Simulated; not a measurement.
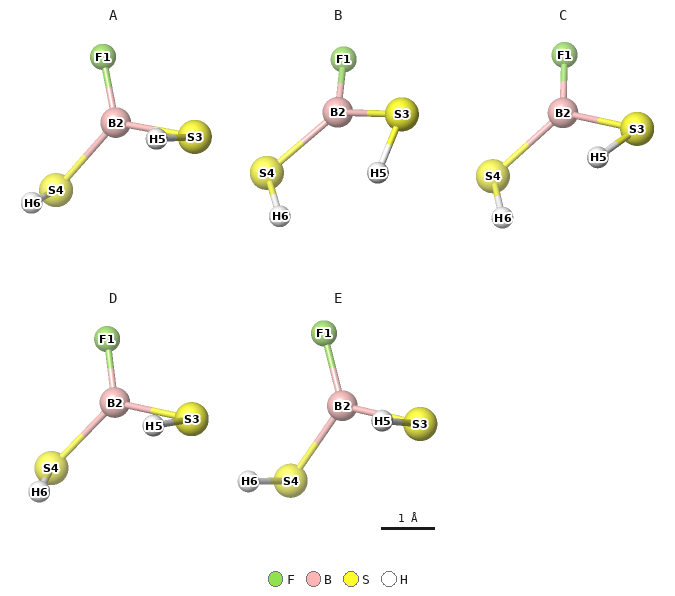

5 geometries from one relaxation of BH2S2F, in shuffled order. A ball-and-stick model, seen from a free direction.

The run was meant to prepare an end point of a later path (torsion) calculation, from a guessed geometry; whether the relaxed structure still is that end point isn't judged here.

Computed with an electronic-structure code, RKS PBE-D4/def2-SVP. Settings: no spin polarisation; force threshold 0.015 eV/Å; at most 40 steps.

### Put them in the order of the run, from the start to the converged end.

E, A, D, C, B. They are steps 0, 3, 4, 6, 11, at +138.6 kJ/mol, +82.8 kJ/mol, +67.8 kJ/mol, +22.2 kJ/mol relative to the last. H5 moves most after the best rigid fit: 0.73 Å. By element the largest moves are H 0.73 Å, S 0.72 Å, F 0.69 Å, B 0.22 Å. Near-neighbour distances that change, for instance: F1–B2 1.460 → 1.339 Å, S4–H6 1.437 → 1.360 Å, S3–H5 1.428 → 1.360 Å, B2–S3 1.855 → 1.822 Å. Among the angles between lasting bonds that change: S3–B2–S4 117.4° → 128.5°, F1–B2–S4 124.0° → 115.8°, B2–S3–H5 93.0° → 97.0°. Among other motions, groups turn about B2–S3 by about 90°, B2–S4 by about 90°. The energy falls by 138.6 kJ/mol in 11 geometry steps. The largest force component goes from 2.9 to 0.0091 eV/Å. The run took of the order of 24 core-seconds on a shared host.
